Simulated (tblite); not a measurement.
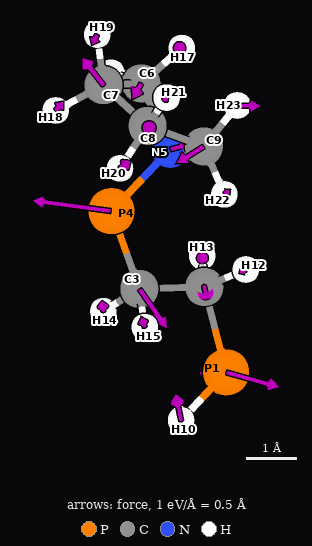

Starting geometry of C6H14NP2 (charge −1) with the computed forces as purple arrows. A ball-and-stick model, seen from a free direction.

Theory: tblite, GFN2-xTB geometry optimisation, gas phase. 

Is this structure relaxed? If not, where do the atoms go?

It isn't relaxed: the largest force vector, on a P atom, is 3.35 eV/Å. The final displacements have little in common with the starting forces (cosine between the two patterns 0.14). An H atom moves most after the best rigid fit: 2.35 Å. Largest moves by element: H 2.35 Å, P 1.17 Å, C 0.97 Å, N 0.80 Å. Among the contacts that change: C–P 1.795 → 1.865 Å, H–P 1.455 → 1.394 Å, C–H 1.136 → 1.097 Å, N–P 1.731 → 1.765 Å. Among the angles between lasting bonds that change: C–P–N 115.0° → 94.7°, H–P–H 110.5° → 91.4°, C–P–H 110.5° → 94.8°. Among other motions, torsion angles change about C–P by about 55°, C–N by about 30°, C–N by about 25°. The energy falls by 204.7 kJ/mol in 165 geometry steps.

The GFN2-xTB geometry optimisation behind this (23 atoms in its input) took 2.9 s of wall time on one thread of Arm Neoverse N1, with a peak memory of 0.18 GiB. The host was shared, so the time is rough.
